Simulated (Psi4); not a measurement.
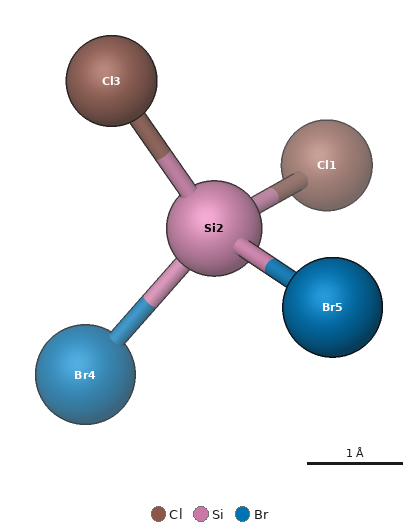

*The structure (ball-and-stick view, seen at a tilt; atoms are numbered from 1 in the order of the input).*

Bond lengths as drawn: Br–Si 2.19 Å and Cl–Si 2.02 to 2.03 Å.

Run report: SiBr2Cl2, single-point calculation

SiBr2Cl2, computed with B3LYP/def2-TZVPP, RKS, dispersion D4 (Psi4 1.11).

The geometry was optimised with PBE0/def2-TZVP.

The program's output:
```
Psi4 1.11 release

   => Loading Basis Set <=

    Name: DEF2-TZVPP
    Role: ORBITAL
    Keyword: BASIS

   => B3LYP-D4(BJ,EEQ)ATM: Empirical Dispersion <=

        a1 =       0.408680
        a2 =       4.538071
       alp =      16.000000
        s6 =       1.000000
        s8 =       2.029294
        s9 =       1.000000
        ga =       3.000000
        gc =       2.000000
        wf =       6.000000

         ---------------------------------------------------------
                                   SCF
                              RKS Reference
                        2 Threads,   3147 MiB Core
         ---------------------------------------------------------

  ==> Geometry <==

    Molecular point group: c1
    Full point group: C1

    Geometry (in Angstrom), charge = 0, multiplicity = 1:

       Center              X                  Y                   Z               Mass
    ------------   -----------------  -----------------  -----------------  -----------------
         CL          -0.478523520073    -0.506500705161     2.210417793915    34.968852682000
         SI           0.176664479927    -0.282958705161     0.307174793915    27.976926534650
         CL           1.745044479927    -1.526229705161    -0.000617206085    34.968852682000
         BR          -1.438094520073    -0.787071705161    -1.082815206085    78.918337600000
         BR           0.814268479927     1.788088294839    -0.005246206085    78.918337600000

  Running in c1 symmetry.

  Rotational constants: A =      0.03489  B =      0.02416  C =      0.02105 [cm^-1]
  Rotational constants: A =   1046.03117  B =    724.27138  C =    631.16610 [MHz]
  Nuclear repulsion =  954.251161249412462

  Charge       = 0
  Multiplicity = 1
  Electrons    = 118
  Nalpha       = 59
  Nbeta        = 59

  ==> Algorithm <==

  SCF Algorithm Type is DF.
  DIIS enabled.
  MOM disabled.
  Fractional occupation disabled.
  Guess Type is SAD.
  Energy threshold   = 1.00e-06
  Density threshold  = 1.00e-06
  Integral threshold = 1.00e-12

  ==> Primary Basis <==

  Basis Set: DEF2-TZVPP
    Blend: DEF2-TZVPP
    Number of shells: 74
    Number of basis functions: 222
    Number of Cartesian functions: 254
    Spherical Harmonics?: true
    Max angular momentum: 3

  ==> DFT Potential <==

   => LibXC <=

    Version 7.1.2

   => Composite Functional: B3LYP-D4BJEEQATM <=

    B3LYP-d4bjeeqatm Hyb-GGA Exchange-Correlation Functional

    Deriv               =              1
    GGA                 =           TRUE
    Meta                =          FALSE

    Exchange Hybrid     =           TRUE
    MP2 Hybrid          =          FALSE

   => Exchange Functionals <=

    0.0800   Slater exchange
    0.7200         Becke 88

   => Exact (HF) Exchange <=

    0.2000               HF

   => Correlation Functionals <=

    0.1900   Vosko, Wilk & Nusair (VWN5_RPA)
    0.8100   Lee, Yang & Parr

   => LibXC Density Thresholds  <==

    XC_HYB_GGA_XC_B3LYP:  1.00E-15

   => Molecular Quadrature <=

    Radial Scheme          =       TREUTLER
    Pruning Scheme         =           NONE
    Nuclear Scheme         =       TREUTLER

    Blocking Scheme        =         OCTREE
    BS radius alpha        =              1
    Pruning alpha          =              1
    Radial Points          =             99
    Spherical Points       =            590
    Total Points           =         270763
    Total Blocks           =           2145
    Max Points             =            256
    Max Functions          =            187
    Weights Tolerance      =       1.00E-15

   => Loading Basis Set <=

    Name: (DEF2-TZVPP AUX)
    Role: JKFIT
    Keyword: DF_BASIS_SCF

  ==> Integral Setup <==

  DFHelper Memory: AOs need 0.325 GiB; user supplied 1.259 GiB.
  SCF_SUBTYPE=INCORE selected. In-core MEM_DF algorithm will be used.
  Using in-core AOs.

  ==> MemDFJK: Density-Fitted J/K Matrices <==

    J tasked:                   Yes
    K tasked:                   Yes
    wK tasked:                   No
    Memory [MiB]:              1289
    Algorithm:                 Core
    Schwarz Cutoff:           1E-12
    Mask sparsity (%):       8.9441
    Fitting Condition:        1E-10

   => Auxiliary Basis Set <=

  Basis Set: (DEF2-TZVPP AUX)
    Blend: DEF2-UNIVERSAL-JKFIT
    Number of shells: 234
    Number of basis functions: 916
    Number of Cartesian functions: 1207
    Spherical Harmonics?: true
    Max angular momentum: 5

  Cached 100.0% of DFT collocation blocks in 1.046 [GiB].

  Minimum eigenvalue in the overlap matrix is 4.1568198400E-03.
  Reciprocal condition number of the overlap matrix is 8.9679892878E-04.
    Using symmetric orthogonalization.

  ==> Pre-Iterations <==

  SCF Guess: Superposition of Atomic Densities via on-the-fly atomic UHF (no occupation information).

   -------------------------
    Irrep   Nso     Nmo
   -------------------------
     A        222     222
   -------------------------
    Total     222     222
   -------------------------

  ==> Iterations <==

                           Total Energy        Delta E     RMS |[F,P]|

   @DF-RKS iter SAD: -6355.81414886390940   -6.35581e+03   0.00000e+00
   @DF-RKS iter   1: -6357.87185125440101   -2.05770e+00   9.88487e-03 DIIS/ADIIS
   @DF-RKS iter   2: -6357.88264797713509   -1.07967e-02   9.62132e-03 DIIS/ADIIS
   @DF-RKS iter   3: -6358.54818973354486   -6.65542e-01   6.67916e-04 DIIS/ADIIS
   @DF-RKS iter   4: -6358.55634352812194   -8.15379e-03   3.48822e-04 DIIS/ADIIS
   @DF-RKS iter   5: -6358.55926899053065   -2.92546e-03   1.15519e-04 DIIS/ADIIS
   @DF-RKS iter   6: -6358.55959316131793   -3.24171e-04   1.74447e-05 DIIS
   @DF-RKS iter   7: -6358.55959855708079   -5.39576e-06   9.65402e-07 DIIS
   @DF-RKS iter   8: -6358.55959857687594   -1.97952e-08   2.40187e-07 DIIS
  Energy and wave function converged.

  ==> Post-Iterations <==

   Electrons on quadrature grid:
      Ntotal   =  117.9999975404 ; deviation = -2.460e-06

    Orbital Energies [Eh]
    ---------------------

    Doubly Occupied:

       1A   -482.879453     2A   -482.879432     3A   -101.546545
       4A   -101.546433     5A    -66.252532     6A    -62.527940
       7A    -62.527919     8A    -56.343239     9A    -56.343218
      10A    -56.340895    11A    -56.340893    12A    -56.340874
      13A    -56.340872    14A     -9.480708    15A     -9.480594
      16A     -8.719153    17A     -8.719132    18A     -7.239855
      19A     -7.239740    20A     -7.234543    21A     -7.234538
      22A     -7.234428    23A     -7.234424    24A     -6.546328
      25A     -6.546307    26A     -6.538799    27A     -6.538794
      28A     -6.538778    29A     -6.538773    30A     -5.401718
      31A     -3.760392    32A     -3.760321    33A     -3.760292
      34A     -2.661481    35A     -2.661460    36A     -2.659125
      37A     -2.659118    38A     -2.659104    39A     -2.659097
      40A     -2.653061    41A     -2.653059    42A     -2.653040
      43A     -2.653037    44A     -0.881650    45A     -0.849179
      46A     -0.811810    47A     -0.798772    48A     -0.547092
      49A     -0.446490    50A     -0.436617    51A     -0.430084
      52A     -0.371908    53A     -0.368878    54A     -0.355833
      55A     -0.354662    56A     -0.342769    57A     -0.325364
      58A     -0.318822    59A     -0.313625

    Virtual:

      60A     -0.053400    61A      0.002617    62A      0.005485
      63A      0.006391    64A      0.096551    65A      0.121652
      66A      0.132178    67A      0.140628    68A      0.142686
      69A      0.142704    70A      0.157837    71A      0.170346
      72A      0.184850    73A      0.227506    74A      0.234330
      75A      0.236479    76A      0.250543    77A      0.254671
      78A      0.269273    79A      0.271151    80A      0.276419
      81A      0.293043    82A      0.315455    83A      0.320107
      84A      0.325228    85A      0.330941    86A      0.342650
      87A      0.374654    88A      0.380897    89A      0.408005
      90A      0.465422    91A      0.478992    92A      0.491297
      93A      0.494070    94A      0.494291    95A      0.513700
      96A      0.548676    97A      0.554992    98A      0.574279
      99A      0.587550   100A      0.648839   101A      0.653253
     102A      0.655526   103A      0.666586   104A      0.688205
     105A      0.887288   106A      0.902569   107A      0.915092
     108A      0.930664   109A      0.951001   110A      1.033381
     111A      1.039978   112A      1.043956   113A      1.062929
     114A      1.063076   115A      1.097424   116A      1.120275
     117A      1.135536   118A      1.157585   119A      1.179830
     120A      1.205255   121A      1.318590   122A      1.328965
     123A      1.335166   124A      1.339246   125A      1.346566
     126A      1.372636   127A      1.394840   128A      1.409955
     129A      1.434542   130A      1.462007   131A      1.495706
     132A      1.499659   133A      1.506948   134A      1.507365
     135A      1.515478   136A      1.545358   137A      1.547158
     138A      1.556805   139A      1.576375   140A      1.592563
     141A      1.598351   142A      1.601690   143A      1.606538
     144A      1.641490   145A      1.644909   146A      1.697051
     147A      1.710971   148A      1.715239   149A      1.723745
     150A      1.775691   151A      1.785429   152A      1.807057
     153A      1.816574   154A      1.847964   155A      1.864282
     156A      1.894487   157A      1.900810   158A      1.913061
     159A      1.952855   160A      1.962221   161A      2.011463
     162A      2.032668   163A      2.053162   164A      2.056334
     165A      2.071608   166A      2.073522   167A      2.149974
     168A      2.156178   169A      2.174334   170A      2.201853
     171A      2.220628   172A      2.233179   173A      2.243379
     174A      2.289785   175A      2.325539   176A      2.339499
     177A      2.394556   178A      2.507987   179A      2.550282
     180A      2.552394   181A      2.586283   182A      2.775301
     183A      2.918663   184A      3.953644   185A      3.966504
     186A      3.973882   187A      3.976375   188A      4.001549
     189A      4.017826   190A      4.021539   191A      4.066886
     192A      4.078252   193A      4.120948   194A      4.369498
     195A      4.369931   196A      4.821948   197A      4.825421
     198A      4.827464   199A      6.193966   200A      6.203499
     201A      6.232855   202A      7.420410   203A      7.454808
     204A      8.007267   205A      8.021995   206A      8.033704
     207A      8.039670   208A      8.097270   209A      8.135440
     210A      8.149970   211A      8.152699   212A      8.162698
     213A      8.179660   214A     10.353488   215A     10.692870
     216A     10.711900   217A     10.720841   218A     10.735492
     219A     11.167444   220A     11.418045   221A     24.902173
     222A     24.994306

    Final Occupation by Irrep:
              A
    DOCC [    59 ]
    NA   [    59 ]
    NB   [    59 ]

  @DF-RKS Final Energy: -6358.55959857687594

   => Energetics <=

    Nuclear Repulsion Energy =            954.2511612494124620
    One-Electron Energy =              -10741.1708276258195838
    Two-Electron Energy =                3637.7613955985489156
    DFT Exchange-Correlation Energy =    -209.3830288544934888
    Empirical Dispersion Energy =          -0.0182989445250611
    VV10 Nonlocal Energy =                  0.0000000000000000
    Total Energy =                      -6358.5595985768759419

Computation Completed

Properties will be evaluated at   0.000000,   0.000000,   0.000000 [a0]

Properties computed using the SCF density matrix

 Multipole Moments:

 ------------------------------------------------------------------------------------
     Multipole            Electronic (a.u.)      Nuclear  (a.u.)        Total (a.u.)
 ------------------------------------------------------------------------------------

 L = 1.  Multiply by 2.5417464519 to convert [e a0] to [Debye]
 Dipole X            :         -4.1173553            4.1011736           -0.0161817
 Dipole Y            :          6.6078962           -6.5805143            0.0273819
 Dipole Z            :         -7.1831091            7.1524389           -0.0306701
 Magnitude           :                                                    0.0441845

 ------------------------------------------------------------------------------------

	total time  =         33 seconds =       0.55 minutes

    Psi4 run time: 0:00:33.40
```

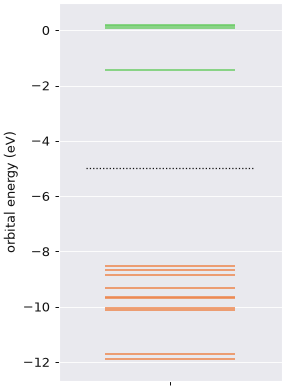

*Orbital energies near the frontier; the dotted line parts filled from empty levels, and levels within 0.02 eV of each other stand side by side.*

Highest filled −8.53 eV, lowest empty −1.45 eV, 7.08 eV apart.

The run was set up as follows.

Input (br2cl2si.inp):
```
memory 3.3 GB

molecule m {
  Cl    -0.620658    -0.264342     1.915839
  Si     0.034530    -0.040800     0.012596
  Cl     1.602910    -1.284071    -0.295196
  Br    -1.580229    -0.544913    -1.377394
  Br     0.672134     2.030247    -0.299825
  units angstrom
  symmetry c1
}

set {
  reference            rks
  scf_type             df
  dft_radial_points    99
  dft_spherical_points 590
}

energy("b3lyp-d4/def2-TZVPP")
```

Launched with:
```bash
psi4 -i br2cl2si.inp -o br2cl2si.out -n 2
```

Summary:

| quantity | value |
| --- | --- |
| outcome | converged |
| total energy | −6358.559599 hartree |
| dispersion energy | −0.018299 hartree |
| basis functions | 222 |
| HOMO | −8.53 eV |
| LUMO | −1.45 eV |
| dipole moment | 0.11 D |
| hardware | 2 threads of Intel Xeon @ 2.50GHz (Skylake/Cascade Lake), 189 GiB of memory available, shared host |
| wall time | 36 s (CPU time 74 s) |
| peak memory | 1.7 GiB |
